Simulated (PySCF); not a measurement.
# C3H13AlBNO2: what the fields show

Input file:

```
{"job": {"kind": "nmr", "xc": "PBE0", "basis": "pcSseg-1"}, "charge": 0, "multiplicity": 1}
C     -1.322581     1.030705     1.245829
N     -0.511617     0.421679     0.199708
C     -1.090954     0.691971    -1.110905
Al    -0.594861    -1.866078     0.602450
C      0.885078     0.852355     0.264963
B      1.784335    -0.195303    -0.497447
O      1.124629    -1.377233    -0.709166
O      3.069321    -0.075349    -0.892099
H     -1.359334     2.131539     1.140724
H     -0.905993     0.769165     2.228386
H     -2.342427     0.625042     1.191282
H     -0.491235     0.212597    -1.897838
H     -2.104499     0.269243    -1.150247
H     -1.141796     1.778632    -1.317176
H     -0.216612    -3.345094     0.031676
H      0.081462    -1.562783     2.040179
H     -2.185124    -1.639565     0.386305
H      1.015720     1.904581    -0.059983
H      1.204460     0.808298     1.322044
H      1.616301    -2.145382    -1.026962
H      3.462039     0.782258    -0.704186
```

Run with:

```sh
OMP_NUM_THREADS=1 python probes_run.py task.json out
```

Geometry: PBE0-D3(BJ)/def2-SVP.

The calculation used PBE0/pcSseg-1, SCF density, gas phase, non-relativistic (PySCF 2.14.0).

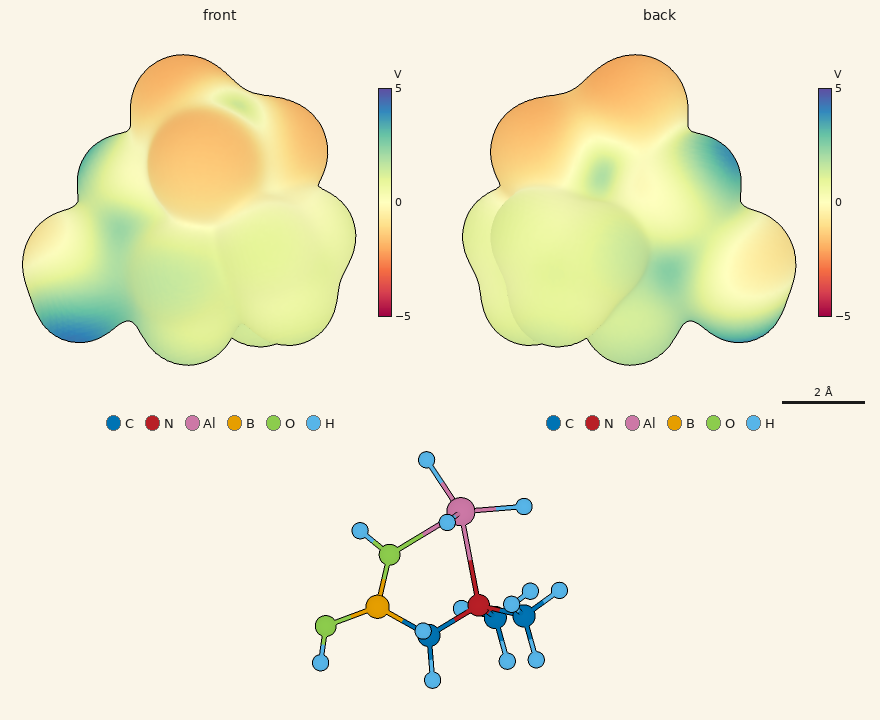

Figure 1. The electrostatic potential painted on the density surface at 0.004 e/bohr³, seen from the front and from behind; red is negative and blue positive. The bare structure is drawn below in the same view.

### Describe the electrostatic potential map.

The most negative region (about −1.9 V) lies over H15, the most positive (about +4.0 V) over H21.

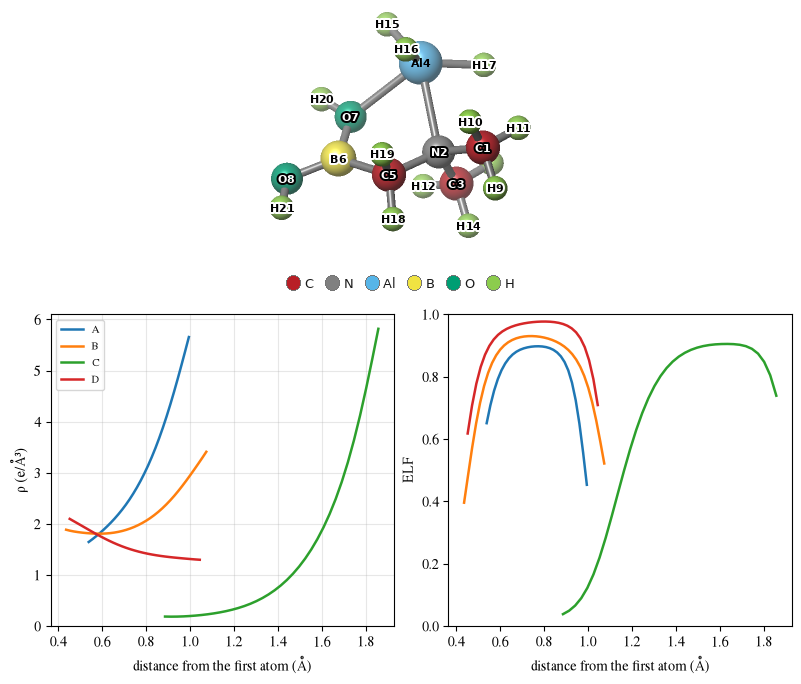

Figure 2. Electron density and ELF along straight lines between neighbouring atoms. The curves leave out the atomic cores. The structure is drawn too.

### Which curve belongs to which contact (Al–O, B–O, C–B and C–N)? The first atom named is at distance zero.

Curve A: B–O (1.35 Å): ρ is about 2.2 e/Å³ halfway; the ELF peaks at about 0.90 between the atoms, as expected for a polar covalent bond. Curve B: C–N (1.46 Å): ρ at the midpoint is about 1.9 e/Å³; the ELF peaks at about 0.95 between the atoms (localised, covalent bonding). Curve C: Al–O (2.22 Å): ρ is about 0.25 e/Å³ halfway, with its minimum of 0.19 e/Å³ about 0.9 Å from Al; the ELF peaks at about 0.90 in the valence shell of O, 0.6 Å from its nucleus, and is about 0.35 at the midpoint. Curve D: C–B (1.58 Å): ρ is about 1.4 e/Å³ halfway; the ELF peaks at about 1 between the atoms; a shared electron pair.

Timing: the PBE0/pcSseg-1 NMR shielding run behind this (21 atoms in its input) took 62 s of wall time on one thread of Arm Neoverse V1, with a peak memory of 0.97 GiB. The host was shared, so the time is rough.
